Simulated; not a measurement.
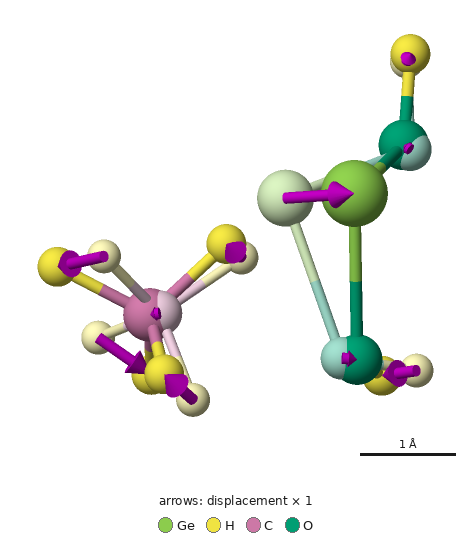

This is a relaxation of CH₆GeO₂. The starting structure is drawn faded, the final one solid; purple arrows show the displacements, at their true length. The two geometries are superimposed by the best rigid fit.

The picture is a ball-and-stick view, seen from a free direction.

The run was meant to prepare an end point of a later path (reaction) calculation, from a guessed geometry; whether the relaxed structure still is that end point isn't judged here.

Theory: RKS B3LYP-D4/def2-SVP. Set-up: no spin polarisation; force threshold 0.03 eV/Å; at most 50 steps.

Question: What did the optimiser do to the structure, and how much energy did it gain?

Answer: The Ge atom moves most after the best rigid fit: 0.87 Å. Largest moves by element: Ge 0.87 Å, H 0.85 Å, O 0.16 Å, C 0.11 Å. Among the contacts that change: C–H 1.106 → 1.100 Å. Over 20 accepted moves (21 points after the start) the energy falls by 1.14 kcal/mol. The largest force component goes from 0.21 to 0.0095 eV/Å. The line search rejected the trial step at point 2 of the run, counted from 0. The forces were under the threshold at step 16 (counted from 0), but the run went on from there. Cost: 53 s on 2 threads of Arm Neoverse V1 (shared host), peak memory 0.23 GiB.

Limits of the set-up: the start holds two separate molecules, 2.8 Å apart at their closest, whose relative position is a soft coordinate.
